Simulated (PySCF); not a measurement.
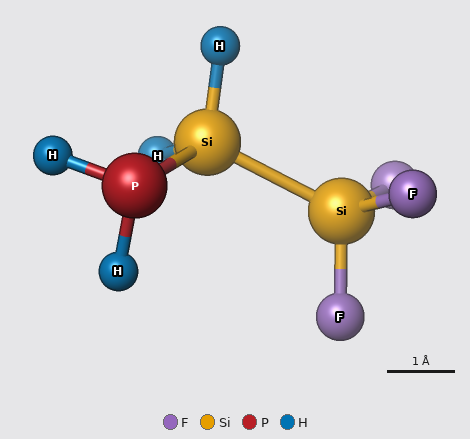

Figure 1. The input geometry (ball-and-stick view, seen at a tilt).

# Run report: Si2PH4F3, geometry relaxation

- system: Si2PH4F3
- method: B3LYP-D3(BJ)/def2-SVP geometry optimisation from the GFN2-xTB point and Hessian, gas phase (PySCF 2.14.0)

The input
```
{"job": {"xc": "B3LYP", "basis": "def2-SVP", "kind": "refine"}, "charge": 0, "multiplicity": 1}
F     -2.135111     0.880680     1.446600
Si    -1.644689     0.227222     0.083508
F     -1.905340     1.398230    -0.962060
F     -2.825029    -0.785443    -0.245443
Si     0.425191    -0.732300     0.055556
P      2.035651     0.769233     0.465388
H      0.526565    -1.738798     1.122108
H      0.592166    -1.452307    -1.219267
H      1.884974     1.459255    -0.729114
H      3.054504    -0.021116    -0.039803
```

The first line tells a small driver script what to run in PySCF; the rest is the geometry in Å.

Command:
```bash
OMP_NUM_THREADS=1 python <driver script> task.json out
```

The program's output
```
step      E/eV     max force
  0    -33252.21941   1.3675
  1    -33252.42078   0.6008
  2    -33252.45086   0.3014
  3    -33252.45294   0.1985
  4    -33252.45437   0.1948
  5    -33252.45618   0.1182
  6    -33252.45394   0.1708
  7    -33252.45533   0.2550
  8    -33252.45671   0.0451
  9    -33252.45680   0.0211
 10    -33252.45682   0.0071
```

Trajectory as extended XYZ (Å, eV, eV/Å), 10 of the 11 frames kept, from step=0 to step=10
```
10
Properties=species:S:1:pos:R:3:forces:R:3 step=0 energy=-33252.21941
F    -2.1351    0.8807    1.4466    0.2740   0.2980   1.1840
Si   -1.6447    0.2272    0.0835   -0.8450   0.2870   0.0090
F    -1.9053    1.3982   -0.9621    0.5060   0.6960  -0.8740
F    -2.8250   -0.7854   -0.2454   -0.4180  -1.1540  -0.2920
Si    0.4252   -0.7323    0.0556    0.4810  -0.2670  -0.1260
P     2.0357    0.7692    0.4654   -0.2550   0.6160   1.1940
H     0.5266   -1.7388    1.1221   -0.1490  -0.2160   0.3450
H     0.5922   -1.4523   -1.2193   -0.0920  -0.0860  -0.3650
H     1.8850    1.4593   -0.7291   -0.1980   0.4940  -0.7830
H     3.0545   -0.0211   -0.0398    0.6960  -0.6680  -0.2920
10
Properties=species:S:1:pos:R:3:forces:R:3 step=1 energy=-33252.42078
F    -2.0511    0.9141    1.4816    0.0930   0.1000   0.3600
Si   -1.6719    0.2220    0.0854   -0.2190   0.2500   0.0190
F    -1.8284    1.3748   -1.0215    0.1270   0.1830  -0.2600
F    -2.8440   -0.8270   -0.2102   -0.2290  -0.4300  -0.0960
Si    0.4195   -0.7427    0.0479    0.2060  -0.1870  -0.0680
P     2.0119    0.7960    0.4881   -0.0760   0.3180   0.5040
H     0.4865   -1.7719    1.1083   -0.0550  -0.1160   0.1780
H     0.5806   -1.4253   -1.2577   -0.0350  -0.0410  -0.1920
H     1.8486    1.4755   -0.7377   -0.0990   0.2000  -0.3340
H     3.0571   -0.0110   -0.0067    0.2870  -0.2790  -0.1120
10
Properties=species:S:1:pos:R:3:forces:R:3 step=2 energy=-33252.45086
F    -1.9914    0.9464    1.4923    0.0960  -0.0430   0.0010
Si   -1.6750    0.2232    0.0854   -0.2160   0.1180   0.1740
F    -1.8389    1.3547   -1.0463    0.0550   0.0990  -0.1300
F    -2.8620   -0.8353   -0.1567   -0.0440  -0.1450  -0.0260
Si    0.4217   -0.7570    0.0245    0.1080  -0.0880  -0.0590
P     1.9765    0.8286    0.4994    0.0140   0.1020   0.1250
H     0.4754   -1.8080    1.0726   -0.0220  -0.0380   0.0780
H     0.5848   -1.4001   -1.3083   -0.0160  -0.0060  -0.0530
H     1.8522    1.4485   -0.7773   -0.0270   0.0600  -0.0880
H     3.0655    0.0037    0.0919    0.0540  -0.0610  -0.0240
10
Properties=species:S:1:pos:R:3:forces:R:3 step=3 energy=-33252.45294
F    -1.9868    0.8612    1.5306   -0.0280   0.0640   0.1100
Si   -1.6773    0.2249    0.0866    0.1250  -0.0170  -0.1060
F    -1.7910    1.4219   -0.9898   -0.0030  -0.0070   0.0080
F    -2.8637   -0.8118   -0.2411   -0.0960  -0.0590  -0.0090
Si    0.4252   -0.7734    0.0302   -0.0390   0.0750   0.0560
P     1.9547    0.8644    0.4655    0.0610  -0.0710  -0.1750
H     0.4685   -1.7847    1.1242    0.0160   0.0000  -0.0190
H     0.5808   -1.4446   -1.2898    0.0270  -0.0250  -0.0160
H     1.8331    1.4225   -0.8533    0.0220  -0.0520   0.1380
H     3.0655    0.0242    0.1145   -0.0850   0.0920   0.0130
10
Properties=species:S:1:pos:R:3:forces:R:3 step=4 energy=-33252.45437
F    -1.9477    0.9058    1.5098   -0.0480   0.0100  -0.0160
Si   -1.6756    0.2224    0.0763    0.1680   0.0100  -0.0980
F    -1.7801    1.3906   -1.0368   -0.0470  -0.0930   0.1030
F    -2.8780   -0.8141   -0.2040   -0.0140   0.0470   0.0140
Si    0.4261   -0.7880    0.0289   -0.0710   0.0710   0.0680
P     1.9638    0.8364    0.4940   -0.0880  -0.0290   0.0590
H     0.4525   -1.8039    1.1224    0.0240   0.0170  -0.0640
H     0.5920   -1.4506   -1.2959    0.0200  -0.0210   0.0130
H     1.7961    1.4702   -0.7736   -0.0130   0.0200  -0.0490
H     3.0598    0.0358    0.0566    0.0690  -0.0320  -0.0290
10
Properties=species:S:1:pos:R:3:forces:R:3 step=6 energy=-33252.45394
F    -1.9287    0.9940    1.4802    0.0280  -0.0830  -0.1440
Si   -1.6736    0.2250    0.0821   -0.1550   0.0190   0.0010
F    -1.8295    1.3224   -1.0947   -0.0110  -0.0670   0.1210
F    -2.8782   -0.8375   -0.0997    0.1210   0.1200   0.0110
Si    0.4232   -0.7780    0.0074    0.0240  -0.0250  -0.0010
P     1.9587    0.8256    0.5274    0.0230  -0.0280  -0.0140
H     0.4541   -1.8418    1.0503    0.0100   0.0130   0.0020
H     0.5966   -1.4004   -1.3384   -0.0130   0.0220   0.0280
H     1.8203    1.4720   -0.7404   -0.0020   0.0090  -0.0010
H     3.0658    0.0234    0.1033   -0.0260   0.0200  -0.0030
10
Properties=species:S:1:pos:R:3:forces:R:3 step=7 energy=-33252.45533
F    -1.9697    0.9220    1.4999   -0.0120   0.0670   0.1720
Si   -1.6647    0.2253    0.0851    0.0740   0.0220  -0.2430
F    -1.7672    1.3842   -1.0363    0.0030  -0.0490   0.0550
F    -2.8652   -0.8073   -0.2035   -0.0740  -0.0620  -0.0020
Si    0.4279   -0.7914    0.0354   -0.0200   0.0410   0.0440
P     1.9636    0.8298    0.4992    0.0080  -0.0170  -0.0490
H     0.4572   -1.8175    1.1150    0.0200  -0.0050  -0.0080
H     0.5918   -1.4519   -1.2907    0.0030  -0.0020  -0.0010
H     1.7728    1.4741   -0.7651    0.0060  -0.0190   0.0340
H     3.0623    0.0374    0.0385   -0.0080   0.0240  -0.0010
10
Properties=species:S:1:pos:R:3:forces:R:3 step=8 energy=-33252.45671
F    -1.9469    0.9210    1.5011   -0.0030  -0.0130  -0.0180
Si   -1.6702    0.2234    0.0743    0.0260   0.0080   0.0360
F    -1.7905    1.3809   -1.0426   -0.0060   0.0000  -0.0040
F    -2.8770   -0.8105   -0.1922   -0.0130  -0.0110   0.0030
Si    0.4259   -0.7863    0.0307   -0.0090   0.0150   0.0050
P     1.9634    0.8307    0.5019   -0.0030  -0.0060  -0.0150
H     0.4559   -1.8132    1.1097    0.0060   0.0010  -0.0070
H     0.5975   -1.4472   -1.2944    0.0080  -0.0030  -0.0020
H     1.7876    1.4718   -0.7644    0.0000  -0.0010   0.0070
H     3.0632    0.0340    0.0533   -0.0050   0.0110  -0.0050
10
Properties=species:S:1:pos:R:3:forces:R:3 step=9 energy=-33252.45680
F    -1.9549    0.9243    1.4993    0.0040   0.0040   0.0110
Si   -1.6709    0.2244    0.0761   -0.0150  -0.0140  -0.0050
F    -1.7923    1.3775   -1.0453   -0.0030   0.0000   0.0020
F    -2.8759   -0.8131   -0.1890    0.0110  -0.0010   0.0030
Si    0.4253   -0.7831    0.0320    0.0080  -0.0090  -0.0080
P     1.9677    0.8277    0.5028   -0.0020   0.0120   0.0100
H     0.4567   -1.8134    1.1072    0.0030   0.0010   0.0030
H     0.5987   -1.4439   -1.2932   -0.0030   0.0030  -0.0020
H     1.7912    1.4739   -0.7599   -0.0070   0.0070  -0.0090
H     3.0633    0.0304    0.0476    0.0050  -0.0010  -0.0070
10
Properties=species:S:1:pos:R:3:forces:R:3 step=10 energy=-33252.45682
F    -1.9508    0.9260    1.4986    0.0010  -0.0040   0.0040
Si   -1.6697    0.2241    0.0755   -0.0010  -0.0020   0.0010
F    -1.7901    1.3775   -1.0459   -0.0030  -0.0030   0.0020
F    -2.8757   -0.8118   -0.1892    0.0010  -0.0050   0.0050
Si    0.4257   -0.7856    0.0317    0.0010   0.0010   0.0000
P     1.9660    0.8275    0.5040    0.0000   0.0040  -0.0030
H     0.4559   -1.8151    1.1079    0.0040   0.0010  -0.0010
H     0.5985   -1.4460   -1.2936    0.0000   0.0020  -0.0020
H     1.7862    1.4753   -0.7579   -0.0040   0.0030  -0.0010
H     3.0630    0.0327    0.0464    0.0000   0.0050  -0.0050
```

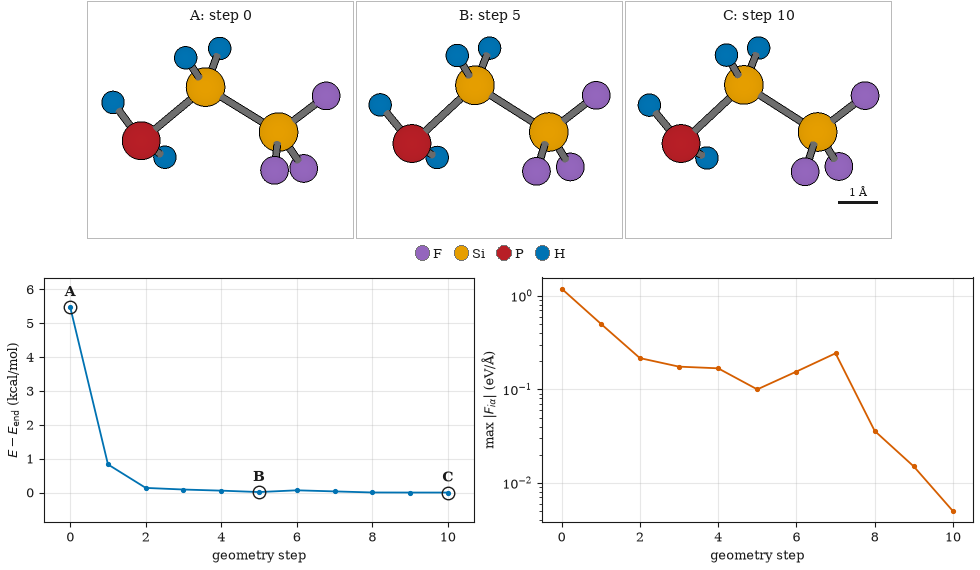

Figure 2. Frames of the relaxation (ball-and-stick view, seen at a tilt) above the curves, on which the letters mark them (steps are counted from 0).

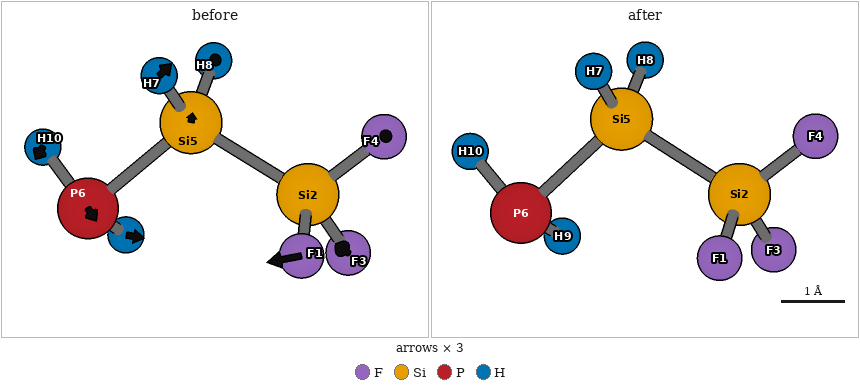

Figure 3. Before (left) and after (right) the relaxation, at one scale (ball-and-stick view, seen at a tilt). The black arrows give the displacements, magnified 3 times. Over 10 geometry steps the energy falls by 5.47 kcal/mol. The largest force component goes from 1.2 to 0.005 eV/Å. F1 moves most after the best rigid fit: 0.20 Å. Largest moves by element: F 0.20 Å, H 0.10 Å, P 0.10 Å, Si 0.06 Å. Among the contacts that change: P6–H10 1.385 → 1.430 Å, Si2–Si5 2.282 → 2.326 Å, P6–H9 1.388 → 1.430 Å, Si5–P6 2.240 → 2.280 Å. Among the angles that change: F1–Si2–Si5 117.6° → 111.3°, F3–Si2–Si5 116.7° → 111.4°, F1–Si2–F3 102.1° → 106.8°. (Atoms are counted from 1 in the order of the input.)

Summary

```tsv
quantity	value
outcome	converged
total energy	−1222.005259 hartree
hardware	1 CPU thread, shared host
wall time	76 s
peak memory	0.56 GiB
```

Hardware: one thread of Arm Neoverse V1. The machine was shared with other jobs.
